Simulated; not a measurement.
# One crystal, many levels of theory: Ga6As5P (zincblende [001] superlattice)

What gap does each level of theory give for Ga6As5P (zincblende [001] superlattice), and in what time?

Program: an electronic-structure code. Level of theory: density functionals, hybrids and G0W0, plane waves, PAW. Results are calculated unless marked as measured.

### Step 1. Starting point

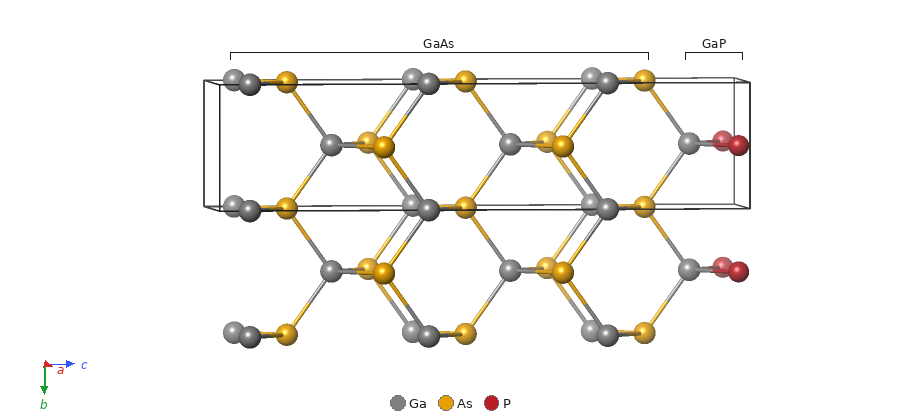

The cell as given, from the side, with the c axis across the page (gallium grey, arsenic orange, phosphorus red). 1×2×1 cells are drawn. Some periodic images of atoms are drawn too.

The cell holds 12 atoms: 6 Ga, 5 As and 1 P. Cell: a = 3.979 Å, b = 3.979 Å, c = 16.830 Å, α = 90.0°, β = 90.0°, γ = 90.0°. It derives from GaAs. Regions: GaAs, 10 atoms (5 Ga and 5 As); GaP, 2 atoms (1 Ga and 1 P). The structure's axis is c.

The structure was relaxed with PBEsol. The runs that relaxed it are not among those shown.

The logs state that the PAW files were generated under PBE.

### Step 2. PBEsol on the 6×6×2 mesh

Levels along a band path and on the mesh show where this functional puts the band edges.

This step: DFT, PBEsol, plane waves, PAW; PAW set soft_1.

The input, input.yaml:

```yaml
crystal:
  lattice:
    - [3.9792939425, 0.0, 0.0]
    - [0.0, 3.9792939425, 0.0]
    - [0.0, 0.0, 16.8298138015]
  atoms:
    - { symbol: Ga, position: [0.0, 0.0, 0.0391723872] }
    - { symbol: As, position: [0.5, 0.0, 0.1234835605] }
    - { symbol: Ga, position: [0.5, 0.5, 0.2077061762] }
    - { symbol: As, position: [0.0, 0.5, 0.2920803439] }
    - { symbol: Ga, position: [0.0, 0.0, 0.3764446862] }
    - { symbol: As, position: [0.5, 0.0, 0.460813568] }
    - { symbol: Ga, position: [0.5, 0.5, 0.5451824498] }
    - { symbol: As, position: [0.0, 0.5, 0.6295467921] }
    - { symbol: Ga, position: [0.0, 0.0, 0.7139209597] }
    - { symbol: As, position: [0.5, 0.0, 0.7981435755] }
    - { symbol: Ga, position: [0.5, 0.5, 0.8824547487] }
    - { symbol: P, position: [0.0, 0.5, 0.960813568] }
kpoints:
  mp_grid: { grid: [6, 6, 2] }
  band_path:
    path:
      - [[0.0, 0.0, 0.0], [0.0, 0.5, 0.0], [0.5, 0.5, 0.0], [0.0, 0.0, 0.0], [0.0, 0.0, 0.5], [0.0, 0.5, 0.5], [0.5, 0.5, 0.5], [0.0, 0.0, 0.5]]
      - [[0.0, 0.5, 0.0], [0.0, 0.5, 0.5]]
      - [[0.5, 0.5, 0.0], [0.5, 0.5, 0.5]]
    npoints: 10
hamiltonian:
  xc: pbesol
  pseudopotentials: { kind: paw, paw: { folder: soft_1 }, xc_functional: pbe }
scf:
  occupations: { method: fermi_dirac, width: 0.02 }
  n_extra_bands: 8
output:
  eigenvalues: true
  write_density: true
  write_potential: true
  elf: true
  volumetric_format: npy
```

Run with:

```sh
$ dft run input.yaml --threads 2 --pin off --max-ram 73728MiB --backend cuda --events-out ev --progress --plain --runs-dir out --devices 1 --max-vram 13GiB
```

Numbers of over 12 decimals in the logs are rounded to 6 here.

The log of the run:

```text
scf.n_extra_bands = 8 over 79 filled bands (N_el = 158.0): the run solves 87 bands
GPUs: using 1 of 1 available (devices: 1).
Engine: dft, x86_64-unknown-linux-gnu
Pseudopotentials: kind: paw
Pseudopotential: Ga, paw, valence charge 13, recommended cutoff 420 eV (normal), soft_1/Ga.paw
Pseudopotential: As, paw, valence charge 15, recommended cutoff 420 eV (normal), soft_1/As.paw
Pseudopotential: P, paw, valence charge 5, recommended cutoff 420 eV (normal), soft_1/P.paw
Functional definition: PBEsol
  exchange = pbesol_x
  correlation = pbesol_c
device memory: the entry about to start is reckoned to put 4.3 GiB on a device that reports 53.4 GiB free (of which the cap on the GPU budget leaves the run 13.0 GiB)
GPU FFT provider: cuFFT
GPU libraries: cuBLAS 13.8.2, cuFFT 12.4.0, cuSOLVER 12.3.4
Crystal: 12 atoms, lattice volume = 266.496 Å³
Basis set: ecut = 420 eV, 5225 PW (Γ)
Bands: 87, of which v1, the nominal top of the filled ones, is band 79 counted from 1 (78 counted from 0)
Symmetry: 8 space group operations
Space group: P-4m2 (ITA 115), of the structure as read, at distance tolerance 6.4e-5 Å
k-points: 20 of 72
Non-local potential: Ga, projectors of the file, l = 0: 2, l = 1: 2, l = 2: 3, l = 3: 1
Non-local potential: As, projectors of the file, l = 0: 2, l = 1: 2, l = 2: 3, l = 3: 1
Non-local potential: P, projectors of the file, l = 0: 2, l = 1: 2, l = 2: 1
PAW form: soft (Blöchl's): semilocal exchange-correlation on the pseudo side does not see the compensation charge
PAW frozen core: Ga, regenerated for the run's functional, and the local potential with it (the file was generated under x = pbe(κ = 0.804, μ = 0.219515), c = pbe(β = 0.066725))
PAW frozen core: As, regenerated for the run's functional, and the local potential with it (the file was generated under x = pbe(κ = 0.804, μ = 0.219515), c = pbe(β = 0.066725))
PAW frozen core: P, regenerated for the run's functional, and the local potential with it (the file was generated under x = pbe(κ = 0.804, μ = 0.219515), c = pbe(β = 0.066725))
PAW one-centre angular grid: Ga, 590 points (default); XC on 64 Gauss nodes
PAW one-centre angular grid: As, 590 points (default); XC on 64 Gauss nodes
PAW one-centre angular grid: P, 110 points (default); XC on 64 Gauss nodes
Initial density: superposition of atomic densities (chi_scale 0.1, normalization cell, long waves kept (reshape's long-wave potential 0.32 eV rms))
Initial wavefunctions: pseudopotential atomic-orbital guess
GPU buffer pool allocated for 87480 grid points (all kernels)
GPU transforms: local potential and band sums: pruned to the plane-wave sphere, on 27×27×120
Functional: x = pbesol(κ = 0.804, μ = 0.123457), c = pbesol(β = 0.046)
SCF iter   1: F=—  HF=-47269.168727 eV  |F-HF|=—  |Δ(HF+E_count)|=         —  Δρ=4.38e-2  dr2=4.00e0  ethr=3.10e-3  ⟨swp⟩=6.5  Hψ=6828  notcnv=0
preconditioner: auto → Resta (q_TF=auto, 2.501 Å⁻¹)  ε∞=4.1  [insulator: Δε(μ)=0.530 eV  Ē_g=13.401 eV  σ=0.020 eV  W_gap=1.00  n_scr=84 (ndim 8)  ℏωp=23.6 eV  f_vac=0.000  D(μ)=0.00/eV (n_scr^D=0)  ε∞_Penn≈4.1]
SCF iter   2: F=—  HF=-47268.574055 eV  |F-HF|=—  |Δ(HF+E_count)|=   5.95e-1  Δρ=2.42e-2  dr2=1.06e0  ethr=2.53e-3  ⟨swp⟩=2.1  Hψ=2229  notcnv=0  defer=53
SCF iter   3: F=—  HF=-47268.369217 eV  |F-HF|=—  |Δ(HF+E_count)|=   2.05e-1  Δρ=5.99e-3  dr2=4.95e-1  ethr=6.72e-4  ⟨swp⟩=3.2  Hψ=2472  notcnv=0  defer=52
SCF iter   4: F=—  HF=-47268.308253 eV  |F-HF|=—  |Δ(HF+E_count)|=   6.10e-2  Δρ=1.98e-3  dr2=1.39e-2  ethr=3.14e-4  ⟨swp⟩=2.8  Hψ=2292  notcnv=0  defer=53
SCF iter   5: F=—  HF=-47268.313708 eV  |F-HF|=—  |Δ(HF+E_count)|=   5.45e-3  Δρ=9.20e-4  dr2=2.67e-3  ethr=8.79e-6  ⟨swp⟩=2.2  Hψ=3175  notcnv=0  defer=57
SCF iter   6: F=—  HF=-47268.313950 eV  |F-HF|=—  |Δ(HF+E_count)|=   2.42e-4  Δρ=3.79e-4  dr2=3.17e-4  ethr=1.69e-6  ⟨swp⟩=2.0  Hψ=3333  notcnv=0  defer=57
SCF iter   7: F=—  HF=-47268.313535 eV  |F-HF|=—  |Δ(HF+E_count)|=   4.15e-4  Δρ=9.75e-5  dr2=2.14e-5  ethr=2.01e-7  ⟨swp⟩=2.0  Hψ=2763  notcnv=0  defer=57
SCF iter   8: F=—  HF=-47268.314173 eV  |F-HF|=—  |Δ(HF+E_count)|=   6.38e-4  Δρ=4.11e-5  dr2=3.08e-6  ethr=1.35e-8  ⟨swp⟩=2.0  Hψ=3269  notcnv=0  defer=57
SCF iter   9: F=—  HF=-47268.314179 eV  |F-HF|=—  |Δ(HF+E_count)|=   5.67e-6  Δρ=1.40e-5  dr2=3.78e-7  ethr=1.95e-9  ⟨swp⟩=2.0  Hψ=3263  notcnv=0  defer=57
SCF iter  10: F=-47268.314179 eV  HF=-47268.314179 eV  |F-HF|=3.09e-9  |Δ(HF+E_count)|=   3.94e-7  Δρ=2.93e-6  dr2=2.75e-8  ethr=6.33e-11  ⟨swp⟩=9.9  Hψ=6927  notcnv=0
SCF 1 converged in 10 iterations: F = -47268.314179 eV  dr2 = 2.75e-8
[...]
device memory: the entry about to start is reckoned to put 3.6 GiB on a device that reports 55.5 GiB free (of which the cap on the GPU budget leaves the run 13.0 GiB)
NSCF: frozen V_eff on 93 k-points
SCF converged after 10 iterations
Free energy (F): -47268.314179 eV
Harris-Foulkes:  -47268.314179 eV  (|F-HF|=3.09e-9)
Internal energy: -47268.314179 eV  (E = F + TS)
E sigma→0 (E₀):  -47268.314179 eV
Fermi energy:    7.998207 eV
--- Per-component energies (eV) ---
  E_band       = -1681.194563
  E_kinetic    = 1229.958185
  E_local      = -20862.011450  (includes V_loc(G=0)·N_el)
  E_nonlocal   = -2479.605938
  E_hartree    = 12107.130379
  E_xc         = -799.576502
  E_vxc        = -766.779858  (∫ρ·V_xc dr)
  E_paw        = -22111.615030  (= ΣΔE_a)
  E_vpaw       = -3017.004150  (= ΣTr[D̂ρ^β])
  E_aug_tail   = -0.001287  (compensation charges beyond the density's cutoff)
  E_ewald      = -14362.648658
  E_core_change = 10.056122  (= ΣΔE_core)
  E_smearing   = -0.000000  (= −TS)
  E_closure    = 0.000000  (closes the sum)
  Σ components = -47268.314179   (vs F -47268.314179, Δ=0.00e0)
--- Band table (eV; the first three rows and the last of 20) ---
  k-point 0: bands = [... 75 lower, 6.7160, 7.6676, 7.6759, 7.6759, 8.3008, 8.9688, 9.0037, 9.2195, ... 4 higher]
  k-point 1: bands = [... 75 lower, 7.2716, 7.2716, 7.4021, 7.4021, 8.9004, 8.9717, 9.3721, 9.4652, ... 4 higher]
  k-point 2: bands = [... 75 lower, 6.7732, 6.8078, 6.9804, 7.5628, 9.2518, 9.6077, 9.6766, 9.8194, ... 4 higher]
  k-point 19: bands = [... 75 lower, 4.7473, 4.7651, 4.7977, 4.8224, 9.4448, 9.5716, 9.5929, 9.7321, ... 4 higher]
```

Run time: 9.2 s. Hardware: 1 × NVIDIA H100 80GB HBM3 (shared by 6 runs) with 2 threads of AMD EPYC 7R13 (Zen 3), shared host; peak memory 1.1 GiB; 7.2 s of CPU time.

In the SCF lines HF is the Harris–Foulkes energy and dr2 the Hartree energy of the density residual, in eV; the loop may stop once dr2 is under the threshold and the program's other checks hold. Hψ counts applications of the Hamiltonian.

This step gave:

| Quantity | Value |
| --- | --- |
| filled bands | 79 |
| gap | 0.6249 eV |
| valence top at | Γ |
| conduction bottom at | Γ |
| least direct gap | 0.6249 eV |

Over mesh and path the gap is 0.625 eV, direct, at k = Γ.

### Step 3. PBEsol+SOC on the 6×6×2 mesh

This run has two-component orbitals with spin-orbit coupling.

This step: DFT, PBEsol with spin-orbit coupling, plane waves, PAW; PAW set soft_1.

input.yaml, as its differences from that of step 2:

```diff
@@ -22,17 +22,19 @@
     path:
-      - [[0.0, 0.0, 0.0], [0.0, 0.5, 0.0], [0.5, 0.5, 0.0], [0.0, 0.0, 0.0], [0.0, 0.0, 0.5], [0.0, 0.5, 0.5], [0.5, 0.5, 0.5], [0.0, 0.0, 0.5]]
-      - [[0.0, 0.5, 0.0], [0.0, 0.5, 0.5]]
-      - [[0.5, 0.5, 0.0], [0.5, 0.5, 0.5]]
-    npoints: 10
+      - [0.0, 0.0, 0.0]
+      - [0.0, 0.5, 0.0]
+      - [0.5, 0.5, 0.0]
+      - [0.0, 0.0, 0.5]
+      - [0.0, 0.5, 0.5]
+      - [0.5, 0.5, 0.5]
+    npoints: 1
 hamiltonian:
   xc: pbesol
-  pseudopotentials: { kind: paw, paw: { folder: soft_1 }, xc_functional: pbe }
+  pseudopotentials: { kind: paw_fr, paw: { folder: soft_1 }, xc_functional: pbe }
 scf:
   occupations: { method: fermi_dirac, width: 0.02 }
-  n_extra_bands: 8
+  n_extra_bands: 16
+magnetization:
+  noncollinear: true
+  spin_orbit: true
 output:
   eigenvalues: true
-  write_density: true
-  write_potential: true
-  elf: true
-  volumetric_format: npy
```

The log of the run:

```text
[...]
GPUs: using 1 of 1 available (devices: 1).
[...]
non-collinear run that drives no moment, with spin-orbit: no starting moment large enough to seed its density (crystal.atoms[].spin), no starting occupations that ask for one, no magnetisation constraint and no magnetic field, so the semilocal B_xc is pinned to zero
[...]
GPU FFT provider: cuFFT
GPU libraries: cuBLAS 13.8.2, cuFFT 12.4.0, cuSOLVER 12.3.4
Crystal: 12 atoms, lattice volume = 266.496 Å³
Basis set: ecut = 420 eV, 5225 PW (Γ)
Bands: 174, of which v1, the nominal top of the filled ones, is band 158 counted from 1 (157 counted from 0)
Symmetry: 8 space group operations + 8 with time reversal
[...]
k-points: 20 of 72
Projection manifold: j_resolved (fully-relativistic pseudo-atomic orbitals)
[...]
GPU buffer pool allocated for 87480 grid points (all kernels)
[...]
site 7: m = (+0.0000, +0.0000, +0.0000) μB, |m| = 0.0000 μB  (R = 1.01 Å)
  site 8: m = (+0.0000, +0.0000, +0.0000) μB, |m| = 0.0000 μB  (R = 1.01 Å)
  site 9: m = (+0.0000, +0.0000, +0.0000) μB, |m| = 0.0000 μB  (R = 1.01 Å)
  site 10: m = (+0.0000, +0.0000, +0.0000) μB, |m| = 0.0000 μB  (R = 0.98 Å)
  site 11: m = (+0.0000, +0.0000, +0.0000) μB, |m| = 0.0000 μB  (R = 0.98 Å)
Free energy (F): -47269.377057 eV
[...]
Internal energy: -47269.377057 eV  (E = F + TS)
E sigma→0 (E₀):  -47269.377057 eV
Entropy (-TS):   -0.000000 eV (-0.000 meV/atom)
Fermi energy:    8.044457 eV
[...]
--- Band table (eV; the first three rows and the last of 20) ---
  k-point 0: bands = [... 154 lower, 7.7675, 7.7675, 7.7771, 7.7771, 8.3022, 8.3022, 8.9687, 8.9687, ... 12 higher]
  k-point 1: bands = [... 154 lower, 7.3470, 7.3470, 7.4935, 7.4935, 8.9002, 8.9002, 8.9714, 8.9714, ... 12 higher]
  k-point 2: bands = [... 154 lower, 6.9511, 6.9849, 7.5737, 7.5750, 9.2511, 9.2514, 9.5954, 9.6184, ... 12 higher]
  k-point 19: bands = [... 154 lower, 4.8095, 4.8095, 4.8358, 4.8358, 9.4426, 9.4426, 9.5726, 9.5726, ... 12 higher]
[key lines of the parts left out:]
SCF converged after 11 iterations
Magnetization: |M| = 0.0000 μB,  M = (+0.0000, +0.0000, +0.0000) μB
```

It took 7.9 s on 1 × NVIDIA H100 80GB HBM3 (shared by 6 runs) with 2 threads; peak memory 1.2 GiB.

Numbers from this step:

* gap: 0.5251 eV
* valence top at: Γ
* conduction bottom at: Γ
* least direct gap: 0.5251 eV

Over mesh and listed points the gap is 0.525 eV, direct, at k = Γ. PBEsol+SOC against PBEsol: 0.525 − 0.625 = −0.100 eV, with the same mesh, set of files (read in its fully relativistic form for the spin-orbit run) and cutoff, and both edges at the same k points. The spin-orbit run sees mesh and listed points alone, so its gap is an upper bound: the coupling can move an edge off these points, the more so as this crystal has no centre of inversion, and the change over the zone, its sign included where it is small, is not known.

### Step 4. HSE06 on the 4×4×2 mesh

HSE06 mixes in a quarter of exact exchange at short range.

This step: DFT, HSE06, plane waves, PAW; PAW set soft_1.

input.yaml, as its differences from that of step 3:

```diff
@@ -19,3 +19,3 @@
 kpoints:
-  mp_grid: { grid: [6, 6, 2] }
+  mp_grid: { grid: [4, 4, 2] }
   band_path:
@@ -30,10 +30,7 @@
 hamiltonian:
-  xc: pbesol
-  pseudopotentials: { kind: paw_fr, paw: { folder: soft_1 }, xc_functional: pbe }
+  xc: hse06
+  pseudopotentials: { kind: paw, paw: { folder: soft_1 } }
 scf:
-  occupations: { method: fermi_dirac, width: 0.02 }
-  n_extra_bands: 16
-magnetization:
-  noncollinear: true
-  spin_orbit: true
+  occupations: { method: fixed }
+  n_extra_bands: 8
 output:
```

The log of the run:

```text
[...]
GPUs: using 1 of 1 available (devices: 1).
[...]
davidson cushion auto → on  (no smearing: the cushion is to keep the highest requested band from converging to the state above it; pin scf.eigensolver.cushion to override)
[...]
GPU FFT provider: cuFFT
GPU libraries: cuBLAS 13.8.2, cuFFT 12.4.0, cuSOLVER 12.3.4
Crystal: 12 atoms, lattice volume = 266.496 Å³
Basis set: ecut = 420 eV, 5225 PW (Γ)
[...]
Fermi energy:    7.403190 eV
[...]
--- Band table (eV; the first three rows and the last of 12) ---
  k-point 0: bands = [... 75 lower, 6.3767, 7.3883, 7.3883, 7.4032, 9.0052, 9.4509, 9.4583, 9.6851, ... 4 higher]
  k-point 1: bands = [... 75 lower, 6.9600, 6.9600, 7.1114, 7.1114, 9.3742, 9.4157, 9.8916, 10.0163, ... 4 higher]
  k-point 2: bands = [... 75 lower, 6.4720, 6.5242, 6.5659, 7.0973, 9.7807, 9.8505, 10.0405, 10.4348, ... 4 higher]
  k-point 11: bands = [... 75 lower, 4.2517, 4.2817, 4.3143, 4.3376, 9.8961, 10.0254, 10.0451, 10.1858, ... 4 higher]
[key lines of the parts left out:]
Free energy (F): -47748.352610 eV
```

Elapsed: 60 s, on 1 × NVIDIA H100 80GB HBM3 (shared by 6 runs) with 2 threads; peak memory 2.1 GiB.

Numbers from this step:

- gap: 1.602 eV
- valence top at: Γ
- conduction bottom at: Γ
- least direct gap: 1.602 eV
- exact-exchange fraction: 0.25

Over mesh and listed points the gap is 1.602 eV, direct, at k = Γ. HSE06 against PBEsol: 1.602 − 0.625 = +0.977 eV. The runs also differ in mesh (6×6×2 and 4×4×2), so how much of this comes from the functional alone is not known.

### Step 5. G0W0@PBEsol, 4×4×2 mesh, 1111 empty bands, screening to 150 eV, PAW set soft_1 files

G0W0 replaces the xc potential by a self-energy built once from the orbitals of the start. Levels are corrected in the window of bands that the input names, at points of the mesh.

This step: G0W0 on PBEsol, plane waves, PAW; PAW set soft_1.

input.yaml, as its differences from that of step 4:

```diff
@@ -20,18 +20,12 @@
   mp_grid: { grid: [4, 4, 2] }
-  band_path:
-    path:
-      - [0.0, 0.0, 0.0]
-      - [0.0, 0.5, 0.0]
-      - [0.5, 0.5, 0.0]
-      - [0.0, 0.0, 0.5]
-      - [0.0, 0.5, 0.5]
-      - [0.5, 0.5, 0.5]
-    npoints: 1
 hamiltonian:
-  xc: hse06
-  pseudopotentials: { kind: paw, paw: { folder: soft_1 } }
+  xc: pbesol
+  pseudopotentials: { kind: paw, paw: { folder: soft_1 }, xc_functional: pbe }
 scf:
   occupations: { method: fixed }
-  n_extra_bands: 8
-output:
-  eigenvalues: true
+gw:
+  n_empty_bands: 1111
+  ecut_chi: 150.0
+  qp_bands: [v4, c4]
+  qp_kpoints: band_edges
+  screening: { model: contour_deformation }
```

The log of the run:

```text
GPUs: using 1 of 1 available (devices: 1).
[...]
GPU FFT provider: cuFFT
GPU libraries: cuBLAS 13.8.2, cuFFT 12.4.0, cuSOLVER 12.3.4
Crystal: 12 atoms, lattice volume = 266.496 Å³
Basis set: ecut = 420 eV, 5225 PW (Γ)
Bands: 95, of which v1, the nominal top of the filled ones, is band 79 counted from 1 (78 counted from 0)
Symmetry: 8 space group operations
[...]
k-points: 12 of 32
[...]
0    83      9.2244    -7.3357    -3.8959   -11.2867  0.7732     9.2796     9.2794  root
[...]
11    80      9.4488    -7.2832    -3.8505   -11.1633  0.7735     9.4784     9.4784  root
    11    81      9.5775    -7.1428    -3.8572   -11.0137  0.7745     9.5912     9.5912  root
    11    82      9.5990    -7.1946    -3.8517   -11.0591  0.7744     9.6118     9.6118  root
    11    83      9.7357    -7.0535    -3.8978   -10.9557  0.7729     9.7401     9.7401  root
[key lines of the parts left out:]
SCF converged after 10 iterations
Free energy (F): -47268.021674 eV
Fermi energy:    7.690773 eV
```

Run time: 2.2 min. Hardware: 1 × NVIDIA H100 80GB HBM3 (shared by 6 runs) with 2 threads; peak memory 5.1 GiB.

Numbers from this step:

| Quantity | Value |
| --- | --- |
| bands summed | 1190 |
| RPA ε∞ on this mesh (eigenvalues) | 32.20, 38.28, 38.28 |
| plane waves in the screening matrix | 1093 |
| G0W0 gap over the corrected points | 1.399 eV |
| k of the valence top | 0, 0, 0 |
| k of the conduction bottom | 0, 0, 0 |
| starting gap on the mesh | 0.6189 eV |
| Z at the valence top | 0.7607 |
| Z at the conduction bottom | 0.7711 |
| least direct G0W0 gap over the corrected points | 1.399 eV |

Over 8 of 12 irreducible mesh points the G0W0 gap is 1.399 eV, direct, at k = Γ. The PBEsol gap of this run on the mesh is 0.619 eV. Other states bound it: the two that bound the G0W0 gap lie 0.634 eV apart in PBEsol, so state for state the correction is 1.399 − 0.634 = +0.765 eV, while gap against gap it is 1.399 − 0.619 = +0.780 eV.

[end of part 1 of 2]

[Paths, hosts, dates, memory and timing lines, banners, echoed tables and standing remarks are left out of the program output.]

[Logs are printed without paths, hosts, clocks, repeated set-up lines and the standing remarks that a program may print on its own settings, such as how far it seeks lower states.]

[Runs of the session that timed out or met a known fault of the program may be left out.]

[Cells called generated may have been cut or substituted from an entry of the Crystallography Open Database or the Materials Project.]

[Hosts, paths, dates, database ids (printed as entryN), source tags and the programs' standing remarks are cut or masked in the printed files.]

[Where an RPA ε∞ is given, it is that of the G0W0 mesh and is not shown converged in it. Names of k-points follow the symmetry that the program found, which can be lower than the space group named. Band edges on a path are those of the sampled points; other points can move an edge, and change direct to indirect where valleys lie close.]

[Hybrid gaps are those of their k-mesh and are not shown converged in it.]
